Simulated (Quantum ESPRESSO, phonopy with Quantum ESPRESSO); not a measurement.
# SiC (F-43m): a volume series of phonon spectra, part 6 of 9

Aim: how the vibrations of SiC shift with volume, and the expansion that follows.

Quantum ESPRESSO 7.5; DFT PBE+D3(BJ), scalar-relativistic, plane waves, GBRV ultrasoft pseudopotentials.

So far. Step 6 (Zone-centre response): The Born charges sum to zero within 0.0022 e; the rest is removed before use. Acoustic frequencies in this log differ from zero by the error of the sum rule, which ph.x does not impose. Step 7 (Forces on a displaced cell): At this level the gap is 1.51 eV on the k-mesh of the self-consistent run, which can miss the band edges.

## (9) Lattice dynamics at this volume, V/V0 1

This step: DFT PBE+D3(BJ), scalar-relativistic, plane waves, GBRV ultrasoft pseudopotentials (phonopy with Quantum ESPRESSO 4.10.0 / 7.5).

The job ended after 9.8 min (8 threads of Arm Neoverse V2, shared host; 78 min of CPU time).

Numbers from this step:

```
point group                              : -43m
highest frequency                        : 968.3 cm⁻¹
Debye temperature from the second moment : 1185 K
lowest frequency on the path             : 0 cm⁻¹
zero-point energy                        : 0.2212 eV/cell
Γ frequencies                            : 0, 0, 0, 795.3, 795.3, 795.3 cm⁻¹ (negative: imaginary)
```

Phonopy, LO-TO term from ph.x's tensors. Phonon branches along the path, in cm⁻¹:

```
    point  branch 1  branch 2  branch 3  branch 4  branch 5  branch 6
        Γ         0         0         0       795       795       968
        X       368       368       624       770       770       849
        U       350       442       567       762       762       857
jump to K       350       442       567       762       762       857
        Γ         0         0         0       795       795       968
        L       266       266       608       769       769       844
        W       394       435       551       752       776       853
        X       368       368       624       770       770       849
```

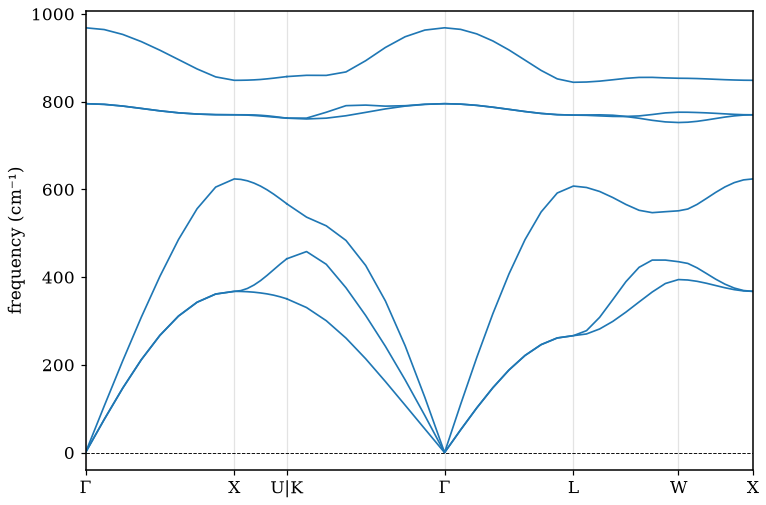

Phonon branches along the path.

Harmonic. Thermo, by row:

```csv
T (K),F_vib (meV/atom),S (J/mol-atom/K),C_V (J/mol-atom/K)
0,110.6,0,0
50,110.6,0.085,0.29
100,110.4,0.804,2.308
150,109.6,2.285,5.243
200,108,4.209,8.27
250,105.2,6.363,11.08
300,101.3,8.602,13.48
350,96.32,10.83,15.46
400,90.14,13.01,17.04
450,82.85,15.09,18.3
500,74.51,17.07,19.31
550,65.18,18.95,20.12
600,54.89,20.73,20.78
650,43.71,22.42,21.32
700,31.67,24.01,21.76
750,18.84,25.53,22.13
800,5.23,26.96,22.44
850,-9.1,28.33,22.7
900,-24.12,29.64,22.93
950,-39.81,30.88,23.12
1000,-56.12,32.07,23.29
```

The modes has structure finer than the step of the table below, so its rows give means over 100 cm⁻¹, whole bins alone (the curve runs from -10 to 1005 cm⁻¹). Peaks (cm⁻¹: height): C 769.0: 0.0567, 858.4: 0.0279; Si 353.9: 0.0104, 551.9: 0.0121, 775.3: 0.0135, 858.4: 0.0025.

Phonopy on the run's constants, 21x21x21 mesh, Gaussian sigma 7.3 cm⁻¹. Modes against wavenumber; means over each step; values in 1/cm⁻¹/cell:

```csv
wavenumber (cm⁻¹),C,Si
100,1.7e-4,4.1e-4
200,7.8e-4,0.00209
300,0.00213,0.00750
400,0.00135,0.00708
500,6.0e-4,0.00398
600,1.8e-4,0.00370
700,3.0e-4,3.3e-5
800,0.0173,0.00401
900,0.00707,0.00111
```

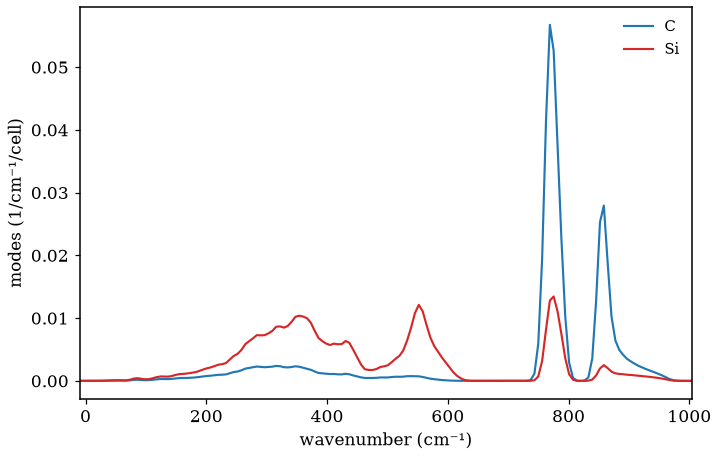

Modes, plotted against wavenumber.

No LO-TO term. Modes at Γ, with each element's share of the kinetic energy:

| mode | frequency (cm⁻¹) | symmetry | Si % | C % |
| --- | --- | --- | --- | --- |
| 1 | 0.0 | T2 | 70 | 30 |
| 2 | 0.0 | T2 | 70 | 30 |
| 3 | 0.0 | T2 | 70 | 30 |
| 4 | 795.3 | T2 | 30 | 70 |
| 5 | 795.3 | T2 | 30 | 70 |
| 6 | 795.3 | T2 | 30 | 70 |

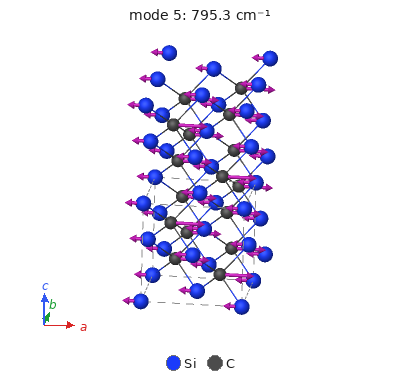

Displacement patterns of mode 5 at Γ; arrows are exaggerated. Bonds to atoms that aren't drawn are left out. 1×2×2 conventional cells are drawn. Some periodic images of atoms are drawn too.

No mode is imaginary beyond numerical noise along the path.

The time given is that of the 2 pw.x runs on displaced cells behind this step.

The supercell is 7.5 Å across at its narrowest and was not tested against a larger one: only its own wavevectors are exact, and acoustic branches between them, with the entropy at low temperature, can be off.

## (10) Self-consistent run, V/V0 1.015

A tight ground state at this cell gives the energy of this member; its pressure is the stress at this cutoff, which can carry an offset from the finite basis.

This step: DFT PBE+D3(BJ), scalar-relativistic, plane waves, GBRV ultrasoft pseudopotentials (Quantum ESPRESSO 7.5).

System of this step: SiC. Symmetry: F-43m, No. 216, cubic system. The conventional cell has a = 4.369 Å, b = 4.369 Å, c = 4.369 Å, α = 90.00°, β = 90.00°, γ = 90.00°. Si has 4 C at 1.89 Å nearest. Nearest to C lie 4 Si at 1.89 Å. Farther neighbours are not listed.

scf.in reads:

```
&control
   calculation = 'scf'
   prefix = 'x'
   outdir = './tmp'
   pseudo_dir = './pseudo'
   tprnfor = .true.
   tstress = .true.
/
&system
   ibrav = 0
   nat = 2
   ntyp = 2
   ecutwfc = 45.0
   ecutrho = 270.0
   occupations = 'fixed'
   nbnd = 6
   vdw_corr = 'grimme-d3'
   dftd3_version = 4
   dftd3_threebody = .false.
/
&electrons
   conv_thr = 1.0d-12
   mixing_beta = 0.7
   electron_maxstep = 100
/
ATOMIC_SPECIES
 Si     28.0850  Si.upf
 C      12.0110  C.upf
CELL_PARAMETERS angstrom
     0.000000000    2.184352034    2.184352034
     2.184352034    0.000000000    2.184352034
     2.184352034    2.184352034    0.000000000
ATOMIC_POSITIONS crystal
 Si     0.000000000   0.000000000   0.000000000
 C      0.250000000   0.250000000   0.250000000
K_POINTS automatic
 12 12 12 0 0 0
```

Command:

```sh
OMP_NUM_THREADS=1 mpirun -n 8 pw.x -nk 8 -in scf.in > scf.out
```

The log of the run:

```text
[banner, memory and clock lines left out]
Program PWSCF v.7.5

     Message from routine setup:
     using ibrav=0 with symmetry is DISCOURAGED, use correct ibrav instead

     G-vector sticks info

     bravais-lattice index     =            0
     lattice parameter (alat)  =       5.8376  a.u.
     unit-cell volume          =     140.6677 (a.u.)^3
     number of atoms/cell      =            2
     number of atomic types    =            2
     number of electrons       =         8.00
[...]
atom    2 type  2   force =    -0.00000000   -0.00000000   -0.00000000

     Total force =     0.000000     Total SCF correction =     0.000000

     Computing stress (Cartesian axis) and pressure

          total   stress  (Ry/bohr**3)                   (kbar)     P=      -32.05
[...]
-0.00000000  -0.00021789  -0.00000000           -0.00      -32.05       -0.00
   0.00000000  -0.00000000  -0.00021789            0.00       -0.00      -32.05

     XML data file, charge density, pseudopotentials, collected wavefunctions
[key lines of the parts left out:]
!    total energy              =     -21.16135730 Ry
convergence has been achieved in  15 iterations
```

Elapsed: 2.1 s, on 8 MPI ranks.

At this level the gap is 1.38 eV on the k-mesh of the self-consistent run, which can miss the band edges.

## (11) Ph1.015 field d3hess

d3hess.in reads:

```
&input
   prefix = 'x'
   outdir = './tmp'
   step = 0.001
/
```

Command:

```sh
d3hess.x -in d3hess.in > d3hess.out
```

The log of the run:

```text
[banner, memory and clock lines left out]
Program d3hess v.7.5

     ./tmp/x.save/

     IMPORTANT: XC functional enforced from input :
     Exchange-correlation= PBE
                           (   1   4   3   4   0   0   0)
     Any further DFT definition will be discarded
     Please, verify this is what you really want

     G-vector sticks info

     Differentiation step:           0.001000000000
     DFT-D3 version:    4
     DFT-D3 threebody: F
     Using a general (and memory consuming) algorithm for any q

 |G(force)| =   8.8920223199077855E-003  supercell gradient
[...]
|H(unit cell)| =   2.9395652551455982E-007
[...]
|H(unit cell)| =   2.9395652551386166E-007
     Displacement step:    2   3  -1

 |G(force)| =   8.8923850891901735E-003  supercell gradient
 |G(force)| =   1.5530771027845476E-007  supercell gradient for atoms in the unit cell
 |G(force)| =   1.5530771027845476E-007  unit cell gradient
     Displacement step:    2   3   1

 |G(force)| =   8.8919436305043772E-003  supercell gradient
 |G(force)| =   1.4429234940701704E-007  supercell gradient for atoms in the unit cell
 |G(force)| =   1.4429234940701704E-007  unit cell gradient
 |H(unit cell)| =   2.9395652551025907E-007

     Writing Hessian on file: ./tmp/x.hess
```

Elapsed: 2.4 s, on 1 thread.

## (12) Zone-centre response

In a polar crystal the Born charges and ε∞ give the long-range dipole term that a finite supercell misses. They are those of this k-mesh and were not tested on a denser one; where the gap is small they converge slowly, and the LO modes with them.

ph.in reads:

```
phonons
&inputph
   prefix = 'x'
   outdir = './tmp'
   fildyn = 'x.dyn'
   tr2_ph = 1.0d-18
   epsil = .true.
/
0.000000000 0.000000000 0.000000000
```

scf.in is that of step 10.

Command:

```sh
OMP_NUM_THREADS=1 mpirun -n 8 ph.x -nk 8 -in ph.in > ph.out
```

The log of the run:

```text
[banner, memory and clock lines left out]
Program PHONON v.7.5

     ./tmp/x.save/

     IMPORTANT: XC functional enforced from input :
     Exchange-correlation= PBE
                           (   1   4   3   4   0   0   0)
     Any further DFT definition will be discarded
     Please, verify this is what you really want

     G-vector sticks info

     Reading collected, re-writing distributed wavefunctions in ./tmp/

     Number and degeneracy of irreps per q-point
       N         xq(1)         xq(2)         xq(3)   N irreps
[...]
freq (    1) =       0.075873 [THz] =       2.530842 [cm-1]
     freq (    2) =       0.075873 [THz] =       2.530842 [cm-1]
     freq (    3) =       0.075873 [THz] =       2.530842 [cm-1]
     freq (    4) =      23.438325 [THz] =     781.818380 [cm-1]
     freq (    5) =      23.438325 [THz] =     781.818380 [cm-1]
     freq (    6) =      23.438325 [THz] =     781.818380 [cm-1]
 **************************************************************************

     Mode symmetry, T_d (-43m)  point group:

     freq (   1-   3) =          2.5  [cm-1]   --> T_2  G_15 P_4   I+R
     freq (   4-   6) =        781.8  [cm-1]   --> T_2  G_15 P_4   I+R
```

The job ended after 14 s (8 MPI ranks).

ε∞:

```
6.97 0.00 0.00
0.00 6.97 0.00
0.00 0.00 6.97
```

The Born charges sum to zero within 0.0021 e; the rest is removed before use. Acoustic frequencies in this log differ from zero by the error of the sum rule, which ph.x does not impose.

## (13) A displaced supercell

One atom (for the harmonic constants) or a pair of atoms (for the cubic ones) is moved by a few hundredths of an ångström; the forces on all atoms give a column of force constants. The threshold is tight because the forces are small.

System of this step: SiC. The cell holds 54 atoms: 27 Si and 27 C. Cell: a = 9.267 Å, b = 9.267 Å, c = 9.267 Å, α = 60.0°, β = 60.0°, γ = 60.0°. It derives from SiC, repeated 3×3×3.

disp-00001.in reads:

```
&control
   calculation = 'scf'
   prefix = 'x'
   outdir = './tmp'
   pseudo_dir = './pseudo'
   tprnfor = .true.
   disk_io = 'none'
/
&system
   ibrav = 0
   nat = 54
   ntyp = 2
   ecutwfc = 45.0
   ecutrho = 270.0
   occupations = 'fixed'
   nbnd = 110
   vdw_corr = 'grimme-d3'
   dftd3_version = 4
   dftd3_threebody = .false.
/
&electrons
   conv_thr = 1.0d-11
   mixing_beta = 0.7
   electron_maxstep = 100
/
ATOMIC_SPECIES
 Si     28.0850  Si.upf
 C      12.0110  C.upf
CELL_PARAMETERS angstrom
     0.000000000    6.553056102    6.553056102
     6.553056102    0.000000000    6.553056102
     6.553056102    6.553056102    0.000000000
ATOMIC_POSITIONS crystal
 Si     0.002158098   0.000000000   0.000000000
 Si     0.333333333   0.000000000   0.000000000
 Si     0.666666667   0.000000000   0.000000000
 Si     0.000000000   0.333333333   0.000000000
 Si     0.333333333   0.333333333   0.000000000
 Si     0.666666667   0.333333333   0.000000000
 Si     0.000000000   0.666666667   0.000000000
 Si     0.333333333   0.666666667   0.000000000
 Si     0.666666667   0.666666667   0.000000000
 Si     0.000000000   0.000000000   0.333333333
 Si     0.333333333   0.000000000   0.333333333
 Si     0.666666667   0.000000000   0.333333333
 Si     0.000000000   0.333333333   0.333333333
 Si     0.333333333   0.333333333   0.333333333
 Si     0.666666667   0.333333333   0.333333333
 Si     0.000000000   0.666666667   0.333333333
 Si     0.333333333   0.666666667   0.333333333
 Si     0.666666667   0.666666667   0.333333333
 Si     0.000000000   0.000000000   0.666666667
 Si     0.333333333   0.000000000   0.666666667
 Si     0.666666667   0.000000000   0.666666667
 Si     0.000000000   0.333333333   0.666666667
 Si     0.333333333   0.333333333   0.666666667
 Si     0.666666667   0.333333333   0.666666667
 Si     0.000000000   0.666666667   0.666666667
 Si     0.333333333   0.666666667   0.666666667
 Si     0.666666667   0.666666667   0.666666667
 C      0.083333333   0.083333333   0.083333333
 C      0.416666667   0.083333333   0.083333333
 C      0.750000000   0.083333333   0.083333333
 C      0.083333333   0.416666667   0.083333333
 C      0.416666667   0.416666667   0.083333333
 C      0.750000000   0.416666667   0.083333333
 C      0.083333333   0.750000000   0.083333333
 C      0.416666667   0.750000000   0.083333333
 C      0.750000000   0.750000000   0.083333333
 C      0.083333333   0.083333333   0.416666667
 C      0.416666667   0.083333333   0.416666667
 C      0.750000000   0.083333333   0.416666667
 C      0.083333333   0.416666667   0.416666667
 C      0.416666667   0.416666667   0.416666667
 C      0.750000000   0.416666667   0.416666667
 C      0.083333333   0.750000000   0.416666667
 C      0.416666667   0.750000000   0.416666667
 C      0.750000000   0.750000000   0.416666667
 C      0.083333333   0.083333333   0.750000000
 C      0.416666667   0.083333333   0.750000000
 C      0.750000000   0.083333333   0.750000000
 C      0.083333333   0.416666667   0.750000000
 C      0.416666667   0.416666667   0.750000000
 C      0.750000000   0.416666667   0.750000000
 C      0.083333333   0.750000000   0.750000000
 C      0.416666667   0.750000000   0.750000000
 C      0.750000000   0.750000000   0.750000000
K_POINTS automatic
 3 3 3 0 0 0
```

Command:

```sh
OMP_NUM_THREADS=1 mpirun -n 4 pw.x -nk 4 -in disp-00001.in > disp-00001.out
```

The log of the run:

```text
[banner, memory and clock lines left out]
Program PWSCF v.7.5

     Message from routine setup:
     using ibrav=0 with symmetry is DISCOURAGED, use correct ibrav instead

     G-vector sticks info

     bravais-lattice index     =            0
     lattice parameter (alat)  =      17.5129  a.u.
     unit-cell volume          =    3798.0288 (a.u.)^3
     number of atoms/cell      =           54
     number of atomic types    =            2
     number of electrons       =       216.00
[...]
atom    1 type  1   force =    -0.00046226   -0.01380430   -0.01380430
     atom    2 type  1   force =    -0.00028303    0.00147261    0.00147261
     atom    3 type  1   force =     0.00028908    0.00144289    0.00144289
[...]
atom   53 type  2   force =     0.00013211    0.00001042    0.00001042
     atom   54 type  2   force =     0.00000071   -0.00003328   -0.00003328

     Total force =     0.022325     Total SCF correction =     0.000004
     Message from routine punch:
     Nothing written, as per user request (disk_io='none')
[key lines of the parts left out:]
!    total energy              =    -571.35550228 Ry
convergence has been achieved in  15 iterations
```

Run time: 9 min. Hardware: 4 MPI ranks; 36 min of CPU time.

## (14) Lattice dynamics at this volume, V/V0 1.015

This step: DFT PBE+D3(BJ), scalar-relativistic, plane waves, GBRV ultrasoft pseudopotentials (phonopy with Quantum ESPRESSO 4.10.0 / 7.5).

Run time: 9.2 min. Hardware: 8 threads.

No mode is imaginary beyond numerical noise along the path. The highest zone-centre mode (no LO–TO term) moved by -1.7 % for a volume change of +1.5 %.

The time given is that of the 2 pw.x runs on displaced cells behind this step.

## (15) Ground state at this cell, V/V0 0.985

A tight ground state at this cell gives the energy of this member; its pressure is the stress at this cutoff, which can carry an offset from the finite basis.

This step: DFT PBE+D3(BJ), scalar-relativistic, plane waves, GBRV ultrasoft pseudopotentials (Quantum ESPRESSO 7.5).

System of this step: SiC. Symmetry: F-43m, No. 216, cubic system. Conventional cell: a = 4.325 Å, b = 4.325 Å, c = 4.325 Å, α = 90.00°, β = 90.00°, γ = 90.00°. Nearest to Si lie 4 C at 1.87 Å. Nearest to C lie 4 Si at 1.87 Å. Farther neighbours are not listed.

Edit scf.in of step 12 so:

```diff
@@ -29,5 +29,5 @@
 CELL_PARAMETERS angstrom
-     0.000000000    2.184352034    2.184352034
-     2.184352034    0.000000000    2.184352034
-     2.184352034    2.184352034    0.000000000
+     0.000000000    2.162615746    2.162615746
+     2.162615746    0.000000000    2.162615746
+     2.162615746    2.162615746    0.000000000
 ATOMIC_POSITIONS crystal
```

Command:

```sh
OMP_NUM_THREADS=1 mpirun -n 8 pw.x -nk 8 -in scf.in > scf.out
```

The log of the run:

```text
[banner, memory and clock lines left out]
Program PWSCF v.7.5

     Message from routine setup:
     using ibrav=0 with symmetry is DISCOURAGED, use correct ibrav instead

     G-vector sticks info

     bravais-lattice index     =            0
     lattice parameter (alat)  =       5.7795  a.u.
     unit-cell volume          =     136.5101 (a.u.)^3
     number of atoms/cell      =            2
     number of atomic types    =            2
     number of electrons       =         8.00
[...]
atom    2 type  2   force =     0.00000000    0.00000000    0.00000000

     Total force =     0.000000     Total SCF correction =     0.000000

     Computing stress (Cartesian axis) and pressure

          total   stress  (Ry/bohr**3)                   (kbar)     P=       34.42
[...]
-0.00000000   0.00023398  -0.00000000           -0.00       34.42       -0.00
  -0.00000000   0.00000000   0.00023398           -0.00        0.00       34.42

     XML data file, charge density, pseudopotentials, collected wavefunctions
[key lines of the parts left out:]
!    total energy              =     -21.16131667 Ry
convergence has been achieved in  19 iterations
```

The job ended after 2.3 s (8 MPI ranks; 17 s of CPU time).

The run ends at a pressure of 3.44 GPa.

## (16) Ph0.985 field d3hess

d3hess.in is that of step 11.

Command:

```sh
d3hess.x -in d3hess.in > d3hess.out
```

The log of the run:

```text
[banner, memory and clock lines left out]
Program d3hess v.7.5

     ./tmp/x.save/

     IMPORTANT: XC functional enforced from input :
     Exchange-correlation= PBE
                           (   1   4   3   4   0   0   0)
     Any further DFT definition will be discarded
     Please, verify this is what you really want

     G-vector sticks info

     Differentiation step:           0.001000000000
     DFT-D3 version:    4
     DFT-D3 threebody: F
     Using a general (and memory consuming) algorithm for any q

 |G(force)| =   9.0804320596766346E-003  supercell gradient
[...]
|H(unit cell)| =   1.4876393471029784E-007
[...]
|H(unit cell)| =   1.4876393470994669E-007
     Displacement step:    2   3  -1

 |G(force)| =   9.0807017470215905E-003  supercell gradient
 |G(force)| =   8.2601822030029227E-008  supercell gradient for atoms in the unit cell
 |G(force)| =   8.2601822030029227E-008  unit cell gradient
     Displacement step:    2   3   1

 |G(force)| =   9.0803009022547981E-003  supercell gradient
 |G(force)| =   7.1711488923466338E-008  supercell gradient for atoms in the unit cell
 |G(force)| =   7.1711488923466338E-008  unit cell gradient
 |H(unit cell)| =   1.4876393470784282E-007

     Writing Hessian on file: ./tmp/x.hess
```

Elapsed: 2.6 s, on 1 thread.

## (17) Zone-centre response

In a polar crystal the Born charges and ε∞ give the long-range dipole term that a finite supercell misses. They are those of this k-mesh and were not tested on a denser one; where the gap is small they converge slowly, and the LO modes with them.

ph.in is that of step 12.

scf.in is that of step 15.

Command:

```sh
OMP_NUM_THREADS=1 mpirun -n 8 ph.x -nk 8 -in ph.in > ph.out
```

The log of the run:

```text
[banner, memory and clock lines left out]
Program PHONON v.7.5

     ./tmp/x.save/

     IMPORTANT: XC functional enforced from input :
     Exchange-correlation= PBE
                           (   1   4   3   4   0   0   0)
     Any further DFT definition will be discarded
     Please, verify this is what you really want

     G-vector sticks info

     Reading collected, re-writing distributed wavefunctions in ./tmp/

     Number and degeneracy of irreps per q-point
       N         xq(1)         xq(2)         xq(3)   N irreps
[...]
freq (    1) =       0.047872 [THz] =       1.596835 [cm-1]
     freq (    2) =       0.047872 [THz] =       1.596835 [cm-1]
     freq (    3) =       0.047872 [THz] =       1.596835 [cm-1]
     freq (    4) =      24.246804 [THz] =     808.786317 [cm-1]
     freq (    5) =      24.246804 [THz] =     808.786317 [cm-1]
     freq (    6) =      24.246804 [THz] =     808.786317 [cm-1]
 **************************************************************************

     Mode symmetry, T_d (-43m)  point group:

     freq (   1-   3) =          1.6  [cm-1]   --> T_2  G_15 P_4   I+R
     freq (   4-   6) =        808.8  [cm-1]   --> T_2  G_15 P_4   I+R
```

Run time: 14 s. Hardware: 8 MPI ranks; 1.9 min of CPU time.

The Born charges sum to zero within 0.0022 e; the rest is removed before use. Acoustic frequencies in this log differ from zero by the error of the sum rule, which ph.x does not impose.

(Part 6 of 9 ends here.)

[Logs are printed without paths, hosts, clocks, repeated set-up lines and the standing remarks that a program may print on its own settings, such as how far it seeks lower states.]

[Hosts, paths, dates, database ids (printed as entryN), source tags and the programs' standing remarks are cut or masked in the printed files.]

[A step with changed settings may run another functional than the one named; its input shows which.]

[Of the runs on displaced cells, only some may be shown.]
